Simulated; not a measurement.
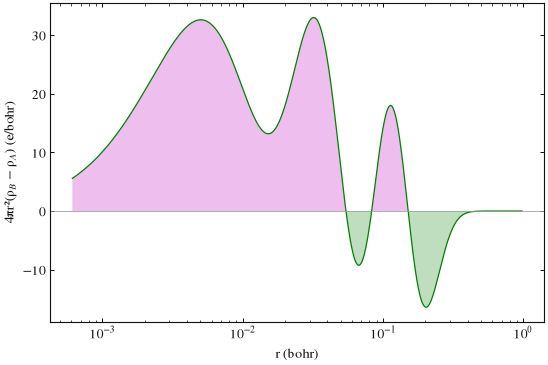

Two nuclei with the same 20 electrons, [Ar] 3d2 (open shells shared over both j by 2j + 1), were computed: Pb⁶²⁺; U⁷²⁺. Computed with the in-house radial solver: Dirac Kohn-Sham, PBE, spin-unpolarised, spherical densities, finite nucleus.

The plot shows the radial density of run B less that of run A; on the logarithmic r axis, areas aren't charges.

### Assign A and B and describe the change of the density.

A is Pb⁶²⁺; B is U⁷²⁺. B holds 1.9 electrons more than A where the difference is positive (most at r = 0.032 bohr) and 1.9 electrons fewer where it is negative (most at r = 0.20 bohr), with no net change. The larger nuclear charge draws every shell in.

Timing: two timed runs behind this took 0.06 s of wall time each, on one thread (processor not recorded).
